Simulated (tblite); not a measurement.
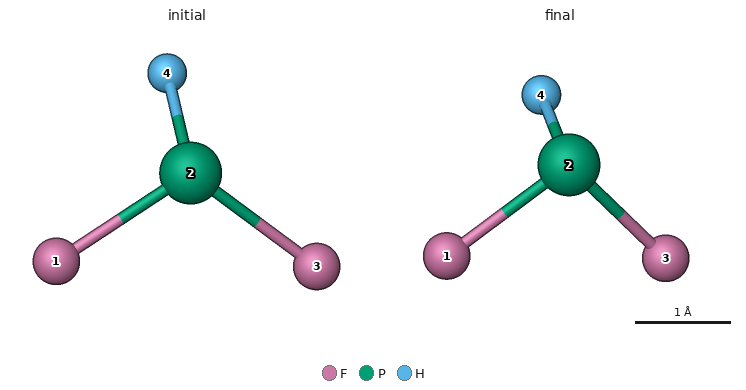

The structure of PHF$_{2}$ before (left) and after (right) a relaxation, at one scale.

The picture is a ball-and-stick view, seen at a tilt.

Method: GFN2-xTB geometry optimisation, gas phase in tblite 0.8.0. 

> What changed between the two?

The energy falls by 1.184 eV in 11 geometry steps. F3 moves most after the best rigid fit: 0.27 Å. Largest moves by element: F 0.27 Å, H 0.23 Å, P 0.22 Å. Among the contacts that change: P2–F3 1.736 → 1.616 Å, F1–P2 1.699 → 1.617 Å, P2–H4 1.460 → 1.418 Å. Among the angles between lasting bonds that change: F3–P2–H4 109.3° → 92.6°, F1–P2–F3 110.7° → 94.8°, F1–P2–H4 108.3° → 92.6°.

Run time: the GFN2-xTB geometry optimisation behind this (4 atoms in its input) took 0.02 s (wall time) on one thread of Arm Neoverse V2, with a peak memory of 0.18 GiB. The host was shared, so the time is rough.
